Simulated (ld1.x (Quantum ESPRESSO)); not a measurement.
# An ultrasoft potential for As, from input to tests

Aim: build the potential from the settings below, then test how well it stands in for the atom: other configurations, scattering, ghost states and the plane-wave cutoff that it needs.

Program: ld1.x (Quantum ESPRESSO) 7.5. Reference atom: PBE, scalar-relativistic, spherical and spin-unpolarised. All values are calculated.

### Step 1. The atom and the settings

Typed settings, in words:

```
element                 : arsenic (As, Z = 33)
type                    : ultrasoft
frozen core             : [Ar] 3d10
valence charge          : 5
reference configuration : 4s2 4p3
partial waves           : 4s (bound): rcut 1.30, rcutus 1.50 bohr; 4s channel at 0.3 Ry: rcut 1.30, rcutus 1.50 bohr; 4p (bound): rcut 1.20, rcutus 1.65 bohr; 4p channel at 0.2 Ry: rcut 1.20, rcutus 1.65 bohr; 4d channel at 0.3 Ry: rcut 1.30, rcutus 1.40 bohr
local potential         : all-electron potential smoothed inside 1.05 bohr (lloc = -1)
core correction         : not asked for
augmentation charge     : built from norm-conserving waves at rcut, not smoothed further
```

### Step 2. Generating the potential

As.in reads:

```
 &input
   title='As', zed=33., rel=1, dft='PBE', iswitch=3,
   config='[Ar] 3d10 4s2 4p3 4d-2',
   nld=3, rlderiv=1.80, eminld=-3.0, emaxld=5.0, deld=0.02
 /
 &inputp
   pseudotype=3, tm=.true., lloc=-1, rcloc=1.05,
   nlcc=.false.,
   file_pseudopw='As.UPF', file_wfcaegen='ae.wfc', file_wfcncgen='nc.wfc', file_beta='beta', file_chi='chi', file_wfcusgen='us.wfc'
 /
5
4S  1  0   2.00   0.00  1.30  1.50  0.0
4S  1  0   0.00   0.30  1.30  1.50  0.0
4P  2  1   3.00   0.00  1.20  1.65  0.0
4P  2  1   0.00   0.20  1.20  1.65  0.0
4D  3  2  -2.00   0.30  1.30  1.40  0.0
 &test
   configts(1)='4s2 4p3'
 /
```

The run is started by

```console
$ ld1.x < As.in > As.out
```

What the program wrote to As.out (without the banner and most projector matrices):

```text
     Program LD1 v.7.5

     !!!!!!!!!!!!!!!!!!! WARNING !!!!!!!!!!!!!!!!!!!!!!!
     Message from routine ld1_readin:
     US requires at least two energies per channel 4D
     !!!!!!!!!!!!!!!!!!!!!!!!!!!!!!!!!!!!!!!!!!!!!!!!!!!
     --------------------------- All-electron run ----------------------------

     As
     scalar relativistic calculation

     atomic number is 33.00
     dft =PBE   lsd =0 sic =0 latt =0  beta=0.20 tr2=1.0E-14
     Exchange-correlation= PBE
                           (   1   4   3   4   0   0   0)
     mesh =1209 r(mesh) =  99.83237 a.u. xmin = -7.00 dx = 0.01250
     1 Ry =  13.60569312 eV, c = 137.03599908

     n l     nl                  e(Ry)          e(Ha)          e(eV)
     1 0     1S 1( 2.00)      -861.3695      -430.6848    -11719.5295
     2 0     2S 1( 2.00)      -109.2749       -54.6374     -1486.7602
     2 1     2P 1( 6.00)       -95.8167       -47.9084     -1303.6530
     3 0     3S 1( 2.00)       -13.9872        -6.9936      -190.3057
     3 1     3P 1( 6.00)        -9.8251        -4.9126      -133.6776
     3 2     3D 1(10.00)        -2.9874        -1.4937       -40.6457
     4 0     4S 1( 2.00)        -1.0653        -0.5326       -14.4939
     4 1     4P 1( 3.00)        -0.3818        -0.1909        -5.1949

     final scf error:  5.2E-15 reached in  40 iterations

     Etot =   -4521.616832 Ry,   -2260.808416 Ha,  -61519.731037 eV

     Ekin =    4608.673546 Ry,    2304.336773 Ha,   62704.197967 eV
     Encl =  -10898.739009 Ry,   -5449.369505 Ha, -148284.898385 eV
     Eh   =    1935.664236 Ry,     967.832118 Ha,   26336.053587 eV
     Exc  =    -167.215605 Ry,     -83.607802 Ha,   -2275.084206 eV

     normalization and overlap integrals

     s(1S/1S) =  1.000000  <r> =   0.0455  <r2> =    0.0028  r(max) =   0.0296
     s(2S/2S) =  1.000000  <r> =   0.2028  <r2> =    0.0485  r(max) =   0.1701
     s(2P/2P) =  1.000000  <r> =   0.1772  <r2> =    0.0385  r(max) =   0.1358
     s(3S/3S) =  1.000000  <r> =   0.5983  <r2> =    0.4125  r(max) =   0.5239
     s(3P/3P) =  1.000000  <r> =   0.6172  <r2> =    0.4477  r(max) =   0.5239
     s(3D/3D) =  1.000000  <r> =   0.6783  <r2> =    0.5823  r(max) =   0.4740
     s(4S/4S) =  1.000000  <r> =   1.9394  <r2> =    4.3371  r(max) =   1.6136
     s(4P/4P) =  1.000000  <r> =   2.5548  <r2> =    7.7624  r(max) =   1.9957

     ------------------------ End of All-electron run ------------------------

     --------------------- Generating US pseudopotential ---------------------

      Generating local potential from pseudized AE potential:
      Matching radius rcloc =   1.0500

      Local pseudo, rcloc= 1.055 Estimated cut-off energy=    22.11 Ry

      Wfc   4S  rcut= 1.289  Using Troullier-Martins method
      Wfc-us  4S rcutus= 1.497  Estimated cut-off energy=    19.25 Ry

      Wfc   4S  rcut= 1.289  Using Troullier-Martins method
      Wfc-us  4S rcutus= 1.497  Estimated cut-off energy=    21.13 Ry

      Wfc   4P  rcut= 1.195  Using Troullier-Martins method
      Wfc-us  4P rcutus= 1.654  Estimated cut-off energy=    26.43 Ry

      Wfc   4P  rcut= 1.195  Using Troullier-Martins method
      Wfc-us  4P rcutus= 1.654  Estimated cut-off energy=    27.19 Ry

      Wfc   4D  rcut= 1.289  Using Troullier-Martins method
      Wfc-us  4D rcutus= 1.389  Estimated cut-off energy=   112.46 Ry

     ------------------- End of pseudopotential generation -------------------

     [... the all-electron block is printed once more ...]


     Computing logarithmic derivative in   1.79456
     Computing logarithmic derivative in   1.79456
     Computing the partial wave expansion
     R is outside the sphere for l=    0 j= 0.00
     R is outside the sphere for l=    0 j= 0.00
     R is outside the sphere for l=    1 j= 0.00
     R is outside the sphere for l=    1 j= 0.00
     R is outside the sphere for l=    2 j= 0.00

     ---------------------- Testing the pseudopotential ----------------------

     As
     scalar relativistic calculation

     atomic number is 33.00   valence charge is  5.00
     dft =PBE   lsd =0 sic =0 latt =0  beta=0.20 tr2=1.0E-14
     mesh =1209 r(mesh) =  99.83237 xmin = -7.00 dx = 0.01250

     n l     nl             e AE (Ry)        e PS (Ry)    De AE-PS (Ry)
     1 0     4S   1( 2.00)       -1.06528       -1.06529        0.00001
     2 1     4P   1( 3.00)       -0.38182       -0.38182        0.00000

     eps = 5.5E-15  iter =  4

     Etot =   -4521.616832 Ry,   -2260.808416 Ha,  -61519.731037 eV
     Etotps =   -12.304284 Ry,      -6.152142 Ha,    -167.408315 eV

     Ekin =       4.110508 Ry,       2.055254 Ha,      55.926315 eV
     Encl =     -27.728386 Ry,     -13.864193 Ha,    -377.263907 eV
     Ehrt =       9.849585 Ry,       4.924792 Ha,     134.010427 eV
     Ecxc =      -2.826798 Ry,      -1.413399 Ha,     -38.460550 eV
     Epseu=       4.290807 Ry,       2.145403 Ha,      58.379400 eV

     ---------------------- End of pseudopotential test ----------------------
```

Run time: 1.3 s. Hardware: 1 thread of Neoverse-V2, shared host. (Generation and the later configuration tests together.)

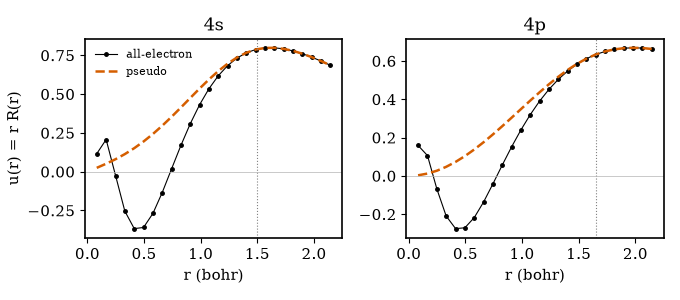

Bound waves of the atom and their pseudo partners (4s, 4p), with the matching radii dotted. The curves join 26 sampled radii, too few to resolve the innermost nodes.

### Step 3. Configuration tests

As.test.in reads:

```
 &input
   title='As', zed=33., rel=1, dft='PBE', iswitch=2,
   config='[Ar] 3d10 4s2 4p3 4d-2'
 /
 &test
   file_pseudo='As.UPF', nconf=8,
   configts(1)='4s2 4p3',
   configts(2)='4s2 4p2',
   configts(3)='4s2 4p1',
   configts(4)='4s2 4p0',
   configts(5)='4s1 4p3',
   configts(6)='4s0 4p5',
   configts(7)='4s1 4p4',
   configts(8)='4s2 4p3.3'
 /
```

The run is started by

```console
$ ld1.x < As.test.in > As.test.out
```

As.test.out, the pseudopotential blocks:

```text
     ---------------------- Testing the pseudopotential ----------------------

     As
     scalar relativistic calculation

     atomic number is 33.00   valence charge is  5.00
     dft =PBE   lsd =0 sic =0 latt =0  beta=0.20 tr2=1.0E-14
     mesh =1209 r(mesh) =  99.83237 xmin = -7.00 dx = 0.01250

     n l     nl             e AE (Ry)        e PS (Ry)    De AE-PS (Ry)
     1 0     4S   1( 2.00)       -1.06528       -1.06529        0.00001
     2 1     4P   1( 3.00)       -0.38182       -0.38182        0.00000

     eps = 3.7E-15  iter =  4

     Etot =   -4521.616832 Ry,   -2260.808416 Ha,  -61519.731037 eV
     Etotps =   -12.304284 Ry,      -6.152142 Ha,    -167.408314 eV

     Ekin =       4.110508 Ry,       2.055254 Ha,      55.926316 eV
     Encl =     -27.728386 Ry,     -13.864193 Ha,    -377.263907 eV
     Ehrt =       9.849585 Ry,       4.924792 Ha,     134.010427 eV
     Ecxc =      -2.826798 Ry,      -1.413399 Ha,     -38.460550 eV
     Epseu=       4.290807 Ry,       2.145403 Ha,      58.379400 eV

     ---------------------- End of pseudopotential test ----------------------

     ---------------------- Testing the pseudopotential ----------------------

     As
     [...]
     n l     nl             e AE (Ry)        e PS (Ry)    De AE-PS (Ry)
     1 0     4S   1( 2.00)       -1.71657       -1.71827        0.00170
     2 1     4P   1( 2.00)       -0.98044       -0.98087        0.00043

     eps = 8.5E-15  iter = 12

     Etot =   -4520.944389 Ry,   -2260.472195 Ha,  -61510.581986 eV
     Etotps =   -11.631579 Ry,      -5.815789 Ha,    -158.255691 eV
     dEtot_ae =       0.672443 Ry
     dEtot_ps =       0.672705 Ry,   Delta E=      -0.000263 Ry

     [...]
     ---------------------- End of pseudopotential test ----------------------

     ---------------------- Testing the pseudopotential ----------------------

     As
     [...]
     n l     nl             e AE (Ry)        e PS (Ry)    De AE-PS (Ry)
     1 0     4S   1( 2.00)       -2.45831       -2.46292        0.00461
     2 1     4P   1( 1.00)       -1.66610       -1.66682        0.00071

     eps = 7.4E-15  iter = 14

     Etot =   -4519.627442 Ry,   -2259.813721 Ha,  -61492.664003 eV
     Etotps =   -10.313744 Ry,      -5.156872 Ha,    -140.325632 eV
     dEtot_ae =       1.989390 Ry
     dEtot_ps =       1.990540 Ry,   Delta E=      -0.001150 Ry

     [...]
     ---------------------- End of pseudopotential test ----------------------

     ---------------------- Testing the pseudopotential ----------------------

     As
     [...]
     n l     nl             e AE (Ry)        e PS (Ry)    De AE-PS (Ry)
     1 0     4S   1( 2.00)       -3.26556       -3.27042        0.00486
     2 1     4P   1( 0.00)       -2.41608       -2.41096       -0.00512  !

     eps = 2.7E-16  iter = 11

     Etot =   -4517.591313 Ry,   -2258.795657 Ha,  -61464.961066 eV
     Etotps =    -8.278597 Ry,      -4.139299 Ha,    -112.636052 eV
     dEtot_ae =       4.025519 Ry
     dEtot_ps =       4.025687 Ry,   Delta E=      -0.000168 Ry

     [...]
     ---------------------- End of pseudopotential test ----------------------

     ---------------------- Testing the pseudopotential ----------------------

     As
     [...]
     n l     nl             e AE (Ry)        e PS (Ry)    De AE-PS (Ry)
     1 0     4S   1( 1.00)       -1.78309       -1.78074       -0.00236
     2 1     4P   1( 3.00)       -1.03360       -1.03497        0.00137

     eps = 7.5E-15  iter = 23

     Etot =   -4520.201533 Ry,   -2260.100767 Ha,  -61500.474919 eV
     Etotps =   -10.889840 Ry,      -5.444920 Ha,    -148.163824 eV
     dEtot_ae =       1.415299 Ry
     dEtot_ps =       1.414444 Ry,   Delta E=       0.000855 Ry

     [...]
     ---------------------- End of pseudopotential test ----------------------

     ---------------------- Testing the pseudopotential ----------------------

     As
     [...]
     n l     nl             e AE (Ry)        e PS (Ry)    De AE-PS (Ry)
     1 0     4S   1( 0.00)       -1.18898       -1.18128       -0.00770  !
     2 1     4P   1( 5.00)       -0.47285       -0.47317        0.00032

     eps = 6.2E-15  iter = 16

     Etot =   -4520.216237 Ry,   -2260.108119 Ha,  -61500.674977 eV
     Etotps =   -10.911449 Ry,      -5.455725 Ha,    -148.457828 eV
     dEtot_ae =       1.400595 Ry
     dEtot_ps =       1.392835 Ry,   Delta E=       0.007760 Ry

     [...]
     ---------------------- End of pseudopotential test ----------------------

     ---------------------- Testing the pseudopotential ----------------------

     As
     [...]
     n l     nl             e AE (Ry)        e PS (Ry)    De AE-PS (Ry)
     1 0     4S   1( 1.00)       -1.12970       -1.12632       -0.00339
     2 1     4P   1( 4.00)       -0.42908       -0.42958        0.00050

     eps = 2.7E-15  iter = 27

     Etot =   -4520.924689 Ry,   -2260.462344 Ha,  -61510.313946 eV
     Etotps =   -11.613958 Ry,      -5.806979 Ha,    -158.015949 eV
     dEtot_ae =       0.692143 Ry
     dEtot_ps =       0.690326 Ry,   Delta E=       0.001817 Ry

     [...]
     ---------------------- End of pseudopotential test ----------------------

     ---------------------- Testing the pseudopotential ----------------------

     As
     [...]
     n l     nl             e AE (Ry)        e PS (Ry)    De AE-PS (Ry)
     1 0     4S   1( 2.00)       -0.89417       -0.89393       -0.00023
     2 1     4P   1( 3.30)       -0.22500       -0.22498       -0.00002

     eps = 2.7E-15  iter = 11

     Etot =   -4521.707525 Ry,   -2260.853762 Ha,  -61520.964971 eV
     Etotps =   -12.394986 Ry,      -6.197493 Ha,    -168.642370 eV
     dEtot_ae =      -0.090693 Ry
     dEtot_ps =      -0.090701 Ry,   Delta E=       0.000009 Ry

     [...]
     ---------------------- End of pseudopotential test ----------------------
```

Excitation and ionisation energies from 4s2 4p3, with the error of the potential.

```tsv
valence configuration	charge	ΔE all-electron (eV)	error AE − PS (meV)
4s2 4p2	+1	9.149	-3.6
4s2 4p1	+2	27.067	-16
4s2 4p0	+3	54.770	-2.3
4s1 4p3	+1	19.256	+12
4s0 4p5	0	19.056	+106
4s1 4p4	0	9.417	+25
4s2 4p3.3	-0.3	-1.234	+0.1
```

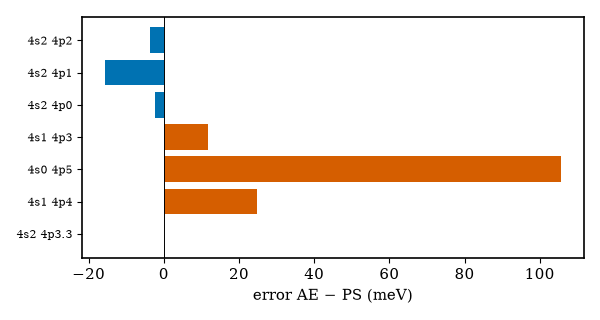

Error of the potential in each test configuration.

### Step 4. Logarithmic derivatives

Taken from the files of the generation run. The phase is arctan(r·u′/u) with u = r·R, unwrapped, with energies in Ry. A pole is an energy at which the radial function vanishes at the test radius. The pseudo phase is shifted by a multiple of π to meet the all-electron one at the reference energy. Levels narrower than the energy grid can be missing from the poles. Left out: d, where the overlap operator is not positive , so their phases aren't trusted. The last column is the largest difference on the grid between −1 and +1 Ry.

```tsv
channel	radius (bohr)	reference (Ry)	poles AE	poles PS	window around the reference with phases within 0.05 rad (Ry)	largest difference near zero (rad)
s	1.79	-1.07	2.99	3.00	the whole range	0.000
p	1.79	-0.38	4.77	3.06	below 2.9	0.001
```

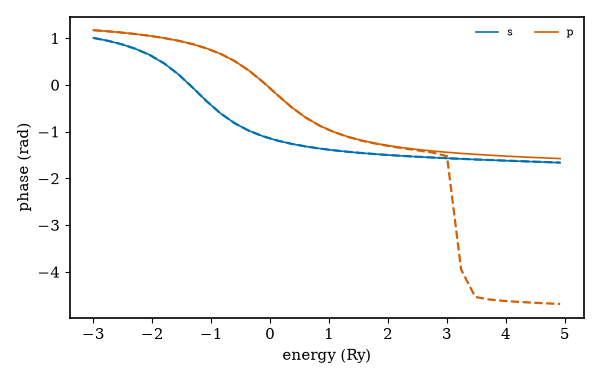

All-electron (solid) and pseudo (dashed) phases against energy.

### Step 5. Plane-wave convergence, by spherical Bessel functions

A separate test, outside the generator: the pseudo-atom's Hamiltonian at the reference potential is diagonalised in spherical Bessel functions j_l(qr) that vanish at 20 bohr, with q² up to the cutoff.

No cutoffs are read. The overlap operator is not positive in d (lowest eigenvalue -0.009), so the test is not defined there. Ghost test: ghost state, bound below the all-electron valence or empty levels of the same l: s at -127.4 eV (d not tested).

### Step 6. What came out

| quantity | value |
| --- | --- |
| cutoffs | not determined |
| bound ghosts | s at -127.43 eV |
| largest test error (AE − PS) | +106 meV, for 4s0 4p5 |
| largest phase difference near zero energy, channels read | 0.001 rad |
| lowest eigenvalue of the overlap (Bessel basis) | -0.009 (d) |

What this shows: It has a bound ghost (s), a state that the atom doesn't have, and that rules the file out. The overlap operator is not positive definite in d, so a plane-wave run would break down once the basis is large enough. By total energies transferability is poor: the largest error is 106 meV on 19.1 eV, for 4s0 4p5. No cutoffs are read. Near zero energy the phases of the channels with partial waves that could be evaluated agree within 0.001 rad.
